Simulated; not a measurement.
**K6Lu3Br: a trial structure relaxed**

The task: take a trial cell of K6Lu3Br to zero force and stress.

Computed with an electronic-structure code (DFT PBE, scalar-relativistic, plane waves, PAW, unless a step's input says otherwise).

## 1. The system as given

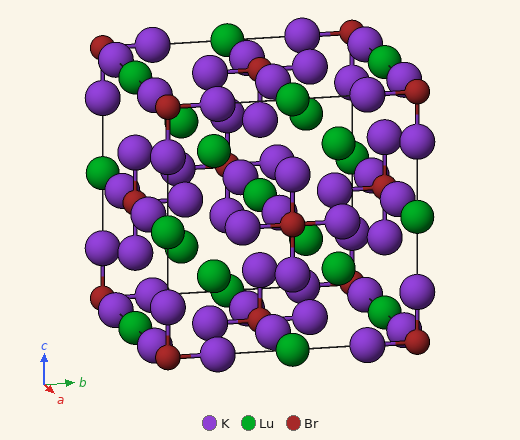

The starting structure, seen slightly off an axis (potassium purple, lutetium green, bromine red). Atoms on the faces are drawn again on the opposite ones. The cell drawn here is the conventional one.

Structure file:

```cif
data_structure
_symmetry_space_group_name_H-M 'P 1'
_symmetry_Int_Tables_number 1
_cell_length_a 7.5734
_cell_length_b 7.5734
_cell_length_c 7.5734
_cell_angle_alpha 60.000
_cell_angle_beta 60.000
_cell_angle_gamma 60.000
_cell_volume 307.16
loop_
_atom_site_label
_atom_site_type_symbol
_atom_site_fract_x
_atom_site_fract_y
_atom_site_fract_z
_atom_site_occupancy
K1 K 0.80000 0.20000 0.20000 1
K2 K 0.20000 0.80000 0.20000 1
K3 K 0.20000 0.80000 0.80000 1
K4 K 0.80000 0.20000 0.80000 1
K5 K 0.20000 0.20000 0.80000 1
K6 K 0.80000 0.80000 0.20000 1
Lu1 Lu 0.50000 0.50000 0.50000 1
Lu2 Lu 0.25000 0.25000 0.25000 1
Lu3 Lu 0.75000 0.75000 0.75000 1
Br1 Br 0.00000 0.00000 0.00000 1
```

Recipe of the guess: species swapped into a database cell of Cs3CeF6 (Fm-3m, No. 225), with Lu on the Cs sites, Br on the Ce sites and K on the F sites. Lengths come from tabulated atomic sizes and are only a guess.

## 2. Probe: one point on a coarse mesh

Input file input.yaml:

```yaml
crystal:
  lattice:
    - [0.0, 5.35521221, 5.35521221]
    - [5.35521221, 0.0, 5.35521221]
    - [5.35521221, 5.35521221, 0.0]
  atoms:
    - { symbol: K, position: [0.8, 0.2, 0.2] }
    - { symbol: K, position: [0.2, 0.8, 0.2] }
    - { symbol: K, position: [0.2, 0.8, 0.8] }
    - { symbol: K, position: [0.8, 0.2, 0.8] }
    - { symbol: K, position: [0.2, 0.2, 0.8] }
    - { symbol: K, position: [0.8, 0.8, 0.2] }
    - { symbol: Lu, position: [0.5, 0.5, 0.5] }
    - { symbol: Lu, position: [0.25, 0.25, 0.25] }
    - { symbol: Lu, position: [0.75, 0.75, 0.75] }
    - { symbol: Br, position: [0.0, 0.0, 0.0] }
basis:
  ecutwfc: 420
kpoints:
  mp_grid: { grid: [4, 4, 4] }
hamiltonian:
  xc: pbe
scf:
  occupations: { method: gaussian, width: 0.1 }
  lower_state_search: "off"
output:
  forces: true
  stress: true
  eigenvalues: true
```

Launch:

```sh
$ dft run input.yaml --threads 1 --pin off --max-ram 2560MiB --backend cpu --events-out ev --progress --plain --runs-dir out
```

Log, shortened:

```text
Warning: RAYON_NUM_THREADS=1 ignored (pool sized by the plan → 1); use --threads N
[...]
Pseudopotentials: kind: paw
Pseudopotential: K, paw, valence charge 9, recommended cutoff 420 eV (normal), K.paw
Pseudopotential: Lu, paw, valence charge 25, recommended cutoff 420 eV (normal), Lu.paw
Pseudopotential: Br, paw, valence charge 7, recommended cutoff 420 eV (normal), Br.paw
Functional definition: PBE
[...]
Crystal: 10 atoms, lattice volume = 307.157 Å³
Basis set: ecut = 420 eV, 5985 PW (Γ), exchange–correlation on 108×108×108 points (8 copies of the dense FFT grid, shifted against one another)
Bands: 82, of which v1, the nominal top of the filled ones, is band 68 counted from 1 (67 counted from 0)
Symmetry: 48 space group operations
Space group: Fm-3m (ITA 225), of the structure as read, at distance tolerance 6.7e-5 Å
k-points: 8 of 64
[...]
SCF iter   1: F=—  HF=-56180.081157 eV  |F-HF|=—  |Δ(HF+E_count)|=         —  Δρ=1.28e-2  dr2=2.67e0  ethr=1.77e-3  ⟨swp⟩=10.0  Hψ=3262  notcnv=0
[...]
SCF iter  11: F=-56179.655269 eV  HF=-56179.655269 eV  |F-HF|=3.35e-9  |Δ(HF+E_count)|=   1.13e-8  Δρ=1.25e-6  dr2=5.17e-9  ethr=7.35e-11  ⟨swp⟩=5.0  Hψ=2381  notcnv=0
[...]
SCF converged after 11 iterations
Free energy (F): -56179.655269 eV
[...]
E sigma→0 (E₀):  -56179.631691 eV
Entropy (-TS):   -0.047158 eV (-4.716 meV/atom)
Fermi energy:    8.724503 eV
[...]
--- Forces (eV/Å), atoms counted from 1 ---
  atom   1  K     11.70170912    -0.00000000     0.00000000
  atom   2  K     -0.00000000    11.70170912    -0.00000000
  atom   3  K    -11.70170912     0.00000000    -0.00000000
  atom   4  K     -0.00000000   -11.70170912     0.00000000
  atom   5  K     -0.00000000     0.00000000    11.70170912
  atom   6  K     -0.00000000     0.00000000   -11.70170912
  atom   7  Lu     0.00000000    -0.00000000     0.00000000
  atom   8  Lu    -0.00000000     0.00000000    -0.00000000
[...]
--- Stress (GPa, compression-positive) ---
       29.917500       0.000000       0.000000
        0.000000      29.917500      -0.000000
       -0.000000      -0.000000      29.917500
  P = ⅓ Tr σ = 29.9175 GPa (299.175 kbar)
--- Band table (eV; the first three rows and the last of 8) ---
[...]
```

Run time: 32 s. Hardware: 1 thread of Arm Neoverse N1, shared host; peak memory 0.61 GiB.

The probe gives pressure 29.9 GPa, largest force 11.70 eV/Å, gap on this mesh none (metal). A cheap, loose relaxation comes first.

## 3. Coarse relaxation

input.yaml, as its differences from that of step 2:

```diff
@@ -29 +29,6 @@
   eigenvalues: true
+relax:
+  adjacent_minimum: "off"
+  f_tol: 0.04
+  max_steps: 70
+  cell: { stress_tol: 0.4 }
```

Launch:

```sh
$ dft run input.yaml --threads 1 --pin off --max-ram 2560MiB --backend cpu --events-out ev --progress --plain --runs-dir out
```

Log:

```text
Warning: RAYON_NUM_THREADS=1 ignored (pool sized by the plan → 1); use --threads N
Engine: dft, aarch64-unknown-linux-gnu
Pseudopotentials: kind: paw
Pseudopotential: K, paw, valence charge 9, recommended cutoff 420 eV (normal), K.paw
Pseudopotential: Lu, paw, valence charge 25, recommended cutoff 420 eV (normal), Lu.paw
Pseudopotential: Br, paw, valence charge 7, recommended cutoff 420 eV (normal), Br.paw
Functional definition: PBE
  parameter kappa = 0.804
  parameter beta = 0.06672455060314922
  exchange = pbe_x(kappa = kappa, mu = beta*pi^2/3)
  correlation = pbe_c(beta = beta)
Crystal: 10 atoms, lattice volume = 307.157 Å³
Basis set: ecut = 420 eV, 5985 PW (Γ), exchange–correlation on 108×108×108 points (8 copies of the dense FFT grid, shifted against one another)
Bands: 82, of which v1, the nominal top of the filled ones, is band 68 counted from 1 (67 counted from 0)
Symmetry: 48 space group operations
Space group: Fm-3m (ITA 225), of the structure as read, at distance tolerance 6.7e-5 Å
k-points: 8 of 64
Non-local potential: K, projectors of the file, l = 0: 3, l = 1: 2, l = 2: 2
Non-local potential: Lu, projectors of the file, l = 0: 3, l = 1: 2, l = 2: 2, l = 3: 3
Non-local potential: Br, projectors of the file, l = 0: 2, l = 1: 2, l = 2: 2
PAW form: soft (Blöchl's): semilocal exchange-correlation on the pseudo side does not see the compensation charge
PAW one-centre angular grid: K, 110 points (default); XC on 64 Gauss nodes
PAW one-centre angular grid: Lu, 590 points (default); XC on 64 Gauss nodes
PAW one-centre angular grid: Br, 110 points (default); XC on 64 Gauss nodes
Initial density: superposition of atomic densities (neutral atoms: chi_scale 0, normalization atom), corrected by the library's trained network
Initial wavefunctions: pseudopotential atomic-orbital guess
Functional: x = pbe(κ = 0.804, μ = 0.2195149727645171), c = pbe(β = 0.06672455060314922)
SCF iter   1: F=—  HF=-56180.081168 eV  |F-HF|=—  |Δ(HF+E_count)|=         —  Δρ=1.28e-2  dr2=2.67e0  ethr=1.77e-3  ⟨swp⟩=10.0  Hψ=3263  notcnv=0
preconditioner: auto → Kerker (q_TF=auto, 2.382 Å⁻¹)  [metal: Δε(μ)=0.067 eV  Ē_g=9.949 eV  σ=0.100 eV  W_gap=0.35  n_scr=64 (ndim 8)  ℏωp=21.0 eV  f_vac=0.000  D(μ)=11.57/eV (n_scr^D=88)]
SCF iter   2: F=—  HF=-56179.778952 eV  |F-HF|=—  |Δ(HF+E_count)|=   3.02e-1  Δρ=6.54e-3  dr2=7.36e-1  ethr=1.77e-3  ⟨swp⟩=2.4  Hψ=778  notcnv=0  defer=16
preconditioner: auto → Resta (q_TF=auto, 2.382 Å⁻¹)  ε∞=5.4  [insulator: Δε(μ)=0.103 eV  Ē_g=9.964 eV  σ=0.100 eV  W_gap=0.53  n_scr=64 (ndim 8)  ℏωp=21.0 eV  f_vac=0.000  D(μ)=9.87/eV (n_scr^D=64)  ε∞_Penn≈5.4]
SCF iter   3: F=—  HF=-56179.757012 eV  |F-HF|=—  |Δ(HF+E_count)|=   2.19e-2  Δρ=4.44e-3  dr2=3.88e-2  ethr=5.41e-4  ⟨swp⟩=2.9  Hψ=1384  notcnv=0  defer=23
SCF iter   4: F=—  HF=-56179.660472 eV  |F-HF|=—  |Δ(HF+E_count)|=   9.65e-2  Δρ=2.05e-3  dr2=3.34e-2  ethr=2.85e-5  ⟨swp⟩=3.0  Hψ=1418  notcnv=0  defer=25
SCF iter   5: F=—  HF=-56179.660957 eV  |F-HF|=—  |Δ(HF+E_count)|=   4.84e-4  Δρ=1.68e-3  dr2=4.61e-2  ethr=2.46e-5  ⟨swp⟩=2.0  Hψ=1296  notcnv=0  defer=26
SCF iter   6: F=—  HF=-56179.656323 eV  |F-HF|=—  |Δ(HF+E_count)|=   4.63e-3  Δρ=6.57e-4  dr2=6.90e-3  ethr=2.46e-5  ⟨swp⟩=2.0  Hψ=664  notcnv=0  defer=26
SCF iter   7: F=—  HF=-56179.655541 eV  |F-HF|=—  |Δ(HF+E_count)|=   7.82e-4  Δρ=2.28e-4  dr2=5.87e-4  ethr=5.07e-6  ⟨swp⟩=2.0  Hψ=877  notcnv=0  defer=26
SCF iter   8: F=—  HF=-56179.655410 eV  |F-HF|=—  |Δ(HF+E_count)|=   1.32e-4  Δρ=6.96e-5  dr2=2.80e-5  ethr=4.31e-7  ⟨swp⟩=2.0  Hψ=1155  notcnv=0  defer=26
SCF iter   9: F=—  HF=-56179.655269 eV  |F-HF|=—  |Δ(HF+E_count)|=   1.40e-4  Δρ=1.10e-5  dr2=5.93e-7  ethr=2.06e-8  ⟨swp⟩=2.0  Hψ=1189  notcnv=0  defer=25
SCF iter  10: F=—  HF=-56179.655269 eV  |F-HF|=—  |Δ(HF+E_count)|=   1.92e-7  Δρ=4.12e-6  dr2=1.13e-7  ethr=7.35e-11  ⟨swp⟩=13.1  Hψ=3549  notcnv=0
SCF iter  11: F=-56179.655269 eV  HF=-56179.655269 eV  |F-HF|=3.43e-9  |Δ(HF+E_count)|=   1.12e-8  Δρ=1.25e-6  dr2=5.21e-9  ethr=7.35e-11  ⟨swp⟩=4.9  Hψ=2429  notcnv=0
SCF 1 converged in 11 iterations: F = -56179.655269 eV  dr2 = 5.21e-9
relax step   1: F+E_penalty+E_count = -56179.65526932 eV  Δ(F+E_penalty+E_count) = +0.000e0 eV  max|allowed force component| = 1.170e1 eV/Å  Δτ_max = 0.0000 Å  P = +29.918 GPa  Ω = 307.157 Å³  (11 SCF iters, dr2 threshold 1.00e-7 eV, accepted)
[... from here on, the SCF cycles and remarks between the steps are left out ...]
relax step   2: F+E_penalty+E_count = -56191.93470498 eV  Δ(F+E_penalty+E_count) = -1.228e1 eV  max|allowed force component| = 4.626e0 eV/Å  Δτ_max = 0.1959 Å  P = +16.488 GPa  Ω = 328.687 Å³  energy of the carried Pulay correction = -2.507e-3 eV  (11 SCF iters, dr2 threshold 1.00e-6 eV, accepted)
relax step   3: F+E_penalty+E_count = -56197.24443139 eV  Δ(F+E_penalty+E_count) = -5.310e0 eV  max|allowed force component| = 2.021e0 eV/Å  Δτ_max = 0.0768 Å  P = +8.376 GPa  Ω = 379.108 Å³  energy of the carried Pulay correction = -7.765e-3 eV  (10 SCF iters, dr2 threshold 1.00e-6 eV, accepted)
relax step   4: F+E_penalty+E_count = -56199.74426222 eV  Δ(F+E_penalty+E_count) = -2.500e0 eV  max|allowed force component| = 8.183e-1 eV/Å  Δτ_max = 0.0495 Å  P = +3.990 GPa  Ω = 434.452 Å³  energy of the carried Pulay correction = -1.273e-2 eV  (10 SCF iters, dr2 threshold 1.00e-6 eV, accepted)
relax step   5: F+E_penalty+E_count = -56200.76862963 eV  Δ(F+E_penalty+E_count) = -1.024e0 eV  max|allowed force component| = 3.015e-1 eV/Å  Δτ_max = 0.0253 Å  P = +1.315 GPa  Ω = 492.641 Å³  energy of the carried Pulay correction = -1.722e-2 eV  (11 SCF iters, dr2 threshold 1.00e-6 eV, accepted)
relax step   6: F+E_penalty+E_count = -56200.92682057 eV  Δ(F+E_penalty+E_count) = -1.582e-1 eV  max|allowed force component| = 9.217e-2 eV/Å  Δτ_max = 0.0177 Å  P = -0.031 GPa  Ω = 526.836 Å³  energy of the carried Pulay correction = -1.958e-2 eV  (10 SCF iters, dr2 threshold 1.00e-6 eV, accepted)
relax step   7: F+E_penalty+E_count = -56200.93212986 eV  Δ(F+E_penalty+E_count) = -5.309e-3 eV  max|allowed force component| = 3.052e-2 eV/Å  Δτ_max = 0.0115 Å  P = -0.003 GPa  Ω = 525.377 Å³  energy of the carried Pulay correction = -1.948e-2 eV  (10 SCF iters, dr2 threshold 5.31e-7 eV, accepted)
relax step   8: F+E_penalty+E_count = -56201.19800976 eV  Δ(F+E_penalty+E_count) = -2.659e-1 eV  max|allowed force component| = 3.194e-2 eV/Å  Δτ_max = 0.0000 Å  P = +0.938 GPa  Ω = 525.377 Å³  stress off target by 9.38e-1 GPa  SCF on the basis re-selected at this cell (its energy is not comparable with the rows above)  (9 SCF iters)
relax step   9: F+E_penalty+E_count = -56201.33614179 eV  Δ(F+E_penalty+E_count) = -1.381e-1 eV  max|allowed force component| = 4.173e-2 eV/Å  Δτ_max = 0.0030 Å  P = +0.328 GPa  Ω = 561.990 Å³  energy of the carried Pulay correction = -2.419e-3 eV  (10 SCF iters, dr2 threshold 1.00e-6 eV, accepted)
relax step  10: F+E_penalty+E_count = -56201.35697295 eV  Δ(F+E_penalty+E_count) = -2.083e-2 eV  max|allowed force component| = 6.815e-2 eV/Å  Δτ_max = 0.0352 Å  P = -0.073 GPa  Ω = 600.341 Å³  energy of the carried Pulay correction = -5.338e-3 eV  (14 SCF iters, dr2 threshold 1.09e-7 eV, accepted)
relax step  11: F+E_penalty+E_count = -56201.36460149 eV  Δ(F+E_penalty+E_count) = -7.629e-3 eV  max|allowed force component| = 8.617e-3 eV/Å  Δτ_max = 0.0164 Å  P = -0.001 GPa  Ω = 591.104 Å³  energy of the carried Pulay correction = -4.599e-3 eV  (11 SCF iters, dr2 threshold 2.90e-7 eV, accepted)
relax step  12: F+E_penalty+E_count = -56201.36931217 eV  Δ(F+E_penalty+E_count) = -4.711e-3 eV  max|allowed force component| = 8.566e-3 eV/Å  Δτ_max = 0.0000 Å  P = -0.001 GPa  Ω = 591.104 Å³  stress off target by 7.03e-4 GPa  SCF on the basis re-selected at this cell (its energy is not comparable with the rows above)  (7 SCF iters)
basis re-selected at this cell: Δ(F+E_penalty+E_count) = -4.711e-3 eV, ΔP = +0.000 GPa vs the last step (what re-selecting the basis moved, of the pressure what is left beyond the Pulay correction that the steps carried, after the strain that the cell walked since its last selection, with what the two solves' SCF thresholds leave and, on support functions, any second-order correction that the steps lacked; it is no measure of the basis error at this ecutwfc). This SCF's stress stands 7.03e-4 GPa from its target on what of the cell is left free (relax.cell.stress_tol is 4.00e-1 GPa) and its largest allowed force component is 8.57e-3 eV/Å (relax.f_tol is 4.00e-2 eV/Å): within both
SCF converged after 7 iterations
Free energy (F): -56201.369312 eV
Harris-Foulkes:  -56201.369312 eV  (|F-HF|=2.73e-9)
Internal energy: -56201.248873 eV  (E = F + TS)
E sigma→0 (E₀):  -56201.309093 eV
Entropy (-TS):   -0.120439 eV (-12.044 meV/atom)
Fermi energy:    3.446909 eV
--- Per-component energies (eV) ---
  E_band       = -1733.373655
  E_kinetic    = 2875.174987
  E_local      = -32384.440452  (includes V_loc(G=0)·N_el)
  E_nonlocal   = 1887.130252
  E_hartree    = 13427.254148
  E_xc         = -1708.155481
  E_vxc        = -1838.544619  (∫ρ·V_xc dr)
  E_paw        = -29061.786161  (= ΣΔE_a)
  E_vpaw       = 872.793162  (= ΣTr[D̂ρ^β])
  E_aug_tail   = 0.000089  (compensation charges beyond the density's cutoff)
  E_ewald      = -11236.426254
  E_smearing   = -0.120439  (= −TS)
  E_closure    = 0.000000  (closes the sum)
  Σ components = -56201.369312   (vs F -56201.369312, Δ=0.00e0)
--- Forces (eV/Å), atoms counted from 1 ---
  atom   1  K      0.00856638    -0.00000000    -0.00000000
  atom   2  K     -0.00000000     0.00856638     0.00000000
  atom   3  K     -0.00856638    -0.00000000     0.00000000
  atom   4  K      0.00000000    -0.00856638    -0.00000000
  atom   5  K     -0.00000000    -0.00000000     0.00856638
  atom   6  K      0.00000000     0.00000000    -0.00856638
  atom   7  Lu     0.00000000    -0.00000000     0.00000000
  atom   8  Lu     0.00000000     0.00000000     0.00000000
  atom   9  Lu    -0.00000000    -0.00000000    -0.00000000
  atom  10  Br     0.00000000    -0.00000000     0.00000000
  max |Σ_I F_I| component: 1.13e-17 eV/Å
--- Stress (GPa, compression-positive) ---
       -0.000703      -0.000000      -0.000000
       -0.000000      -0.000703      -0.000000
       -0.000000      -0.000000      -0.000703
  P = ⅓ Tr σ = -0.0007 GPa (-0.007 kbar)
--- Band table (eV; the first three rows and the last of 8) ---
  k-point 0: bands = ["-55.5910", "-55.5910", "-55.0261", "-28.2011", "-28.1969", "-28.1969", "-28.1969", "-28.1945", "-28.1945", "-26.1547", "-26.1547", "-26.1547", "-26.1547", "-26.1547", "-26.1547", "-25.6482", "-25.6482", "-25.6482", "-13.3514", "-11.7765", "-11.7765", "-11.7765", "-11.7270", "-11.7270", "-11.7033", "-11.7033", "-11.7033", "-11.6731", "-11.6731", "-11.6731", "-11.6716", "-11.6716", "-11.6716", "-11.6538", "-11.6538", "-11.6538", "-11.5244", "-4.2434", "-4.2433", "-4.2416", "-4.2416", "-4.2416", "-4.2416", "-4.2416", "-4.2416", "-4.2400", "-4.2400", "-4.2400", "-4.2400", "-4.2400", "-4.2400", "-3.7094", "-3.7094", "-3.7094", "-3.7002", "-3.7002", "-3.7002", "-3.6887", "-1.4160", "-1.4160", "-1.4160", "0.2171", "1.4279", "1.6572", "3.2850", "3.2850", "3.2850", "3.3072", "3.3072", "3.3072", "3.3998", "3.3998", "3.9120", "3.9120", "3.9120", "4.1825", "4.1825", "4.2991", "4.2991", "4.3123", "4.3123", "4.3123"]
[... 3 lines left out ...]
--- Relaxed structure (10 steps of the walk, 10 accepted, 2 SCFs on fresh bases) ---
  F+E_penalty+E_count = -56201.36931217 eV   max|allowed force component| = 8.566e-3 eV/Å   (the final SCF, on the basis selected at the relaxed cell)
  cell:  # Å, volume = 591.1043 Å³
    - [5.1463258972757215e-33, 6.661080737554869, 6.661080737554869]
    - [6.661080737554869, 3.694144579798126e-33, 6.661080737554869]
    - [6.661080737554869, 6.661080737554869, 1.4776578895397207e-33]
  atoms:
    - { symbol: K, position: [0.7663105609935695, 0.23368943900643047, 0.23368943900643047] }
    - { symbol: K, position: [0.23368943900643047, 0.7663105609935695, 0.23368943900643047] }
    - { symbol: K, position: [0.23368943900643024, 0.7663105609935698, 0.7663105609935696] }
    - { symbol: K, position: [0.7663105609935698, 0.23368943900643024, 0.7663105609935696] }
    - { symbol: K, position: [0.23368943900643044, 0.23368943900643044, 0.7663105609935695] }
    - { symbol: K, position: [0.7663105609935698, 0.7663105609935698, 0.23368943900643024] }
    - { symbol: Lu, position: [0.49999999999999994, 0.49999999999999994, 0.49999999999999994] }
    - { symbol: Lu, position: [0.24999999999999997, 0.24999999999999997, 0.24999999999999997] }
    - { symbol: Lu, position: [0.7499999999999999, 0.7499999999999999, 0.7499999999999999] }
    - { symbol: Br, position: [-6.478635796122125e-19, -1.263333980243809e-18, 2.9153861082549628e-19] }
```

Wall time 9.8 min (1 thread of Arm Neoverse N1, shared host); peak memory 0.92 GiB.

The steps of the relaxation:

| step | E - E(step 1) (eV/cell) | largest force component (eV/Å) | pressure (GPa) | volume (Å³) |
| --- | --- | --- | --- | --- |
| 1 | 0.0000 | 11.7017 | 29.92 | 307.16 |
| 2 | -12.2794 | 4.6259 | 16.49 | 328.69 |
| 3 | -17.5892 | 2.0214 | 8.38 | 379.11 |
| 4 | -20.0890 | 0.8183 | 3.99 | 434.45 |
| 5 | -21.1134 | 0.3015 | 1.31 | 492.64 |
| 6 | -21.2716 | 0.0922 | -0.03 | 526.84 |
| 7 | -21.2769 | 0.0305 | 0.00 | 525.38 |
| 8 | -21.5427 | 0.0319 | 0.94 | 525.38 |
| 9 | -21.6809 | 0.0417 | 0.33 | 561.99 |
| 10 | -21.7017 | 0.0682 | -0.07 | 600.34 |
| 11 | -21.7093 | 0.0086 | 0.00 | 591.10 |
| 12 | -21.7140 | 0.0086 | 0.00 | 591.10 |

Step 1 is the start. Steps 8, 12 each repeat the geometry before them on a plane-wave basis chosen anew, so the energy can jump there without any move.

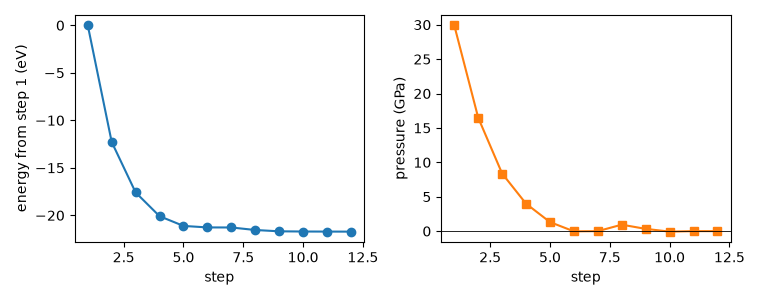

Energy and pressure along the relaxation.

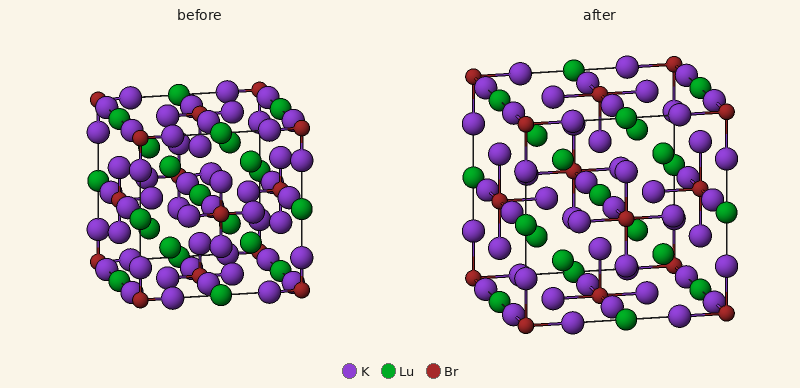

Before and after, at one scale.

Lengths and angles in the start's conventional setting:

|  | before | after | change |
| --- | --- | --- | --- |
| a (Å) | 10.710 | 13.322 | +24.4 % |
| b (Å) | 10.710 | 13.322 | +24.4 % |
| c (Å) | 10.710 | 13.322 | +24.4 % |
| volume (Å³/atom) | 30.72 | 59.11 | +92.4 % |
| shortest distance (Å) | 2.142 | 3.113 | +45.3 % |
| space group (0.01 Å) | Fm-3m | Fm-3m | same |

Forces and stress were held to the start's 48 operations: a distortion of lower symmetry was not tested.

(Continued in part 2 of 2.)
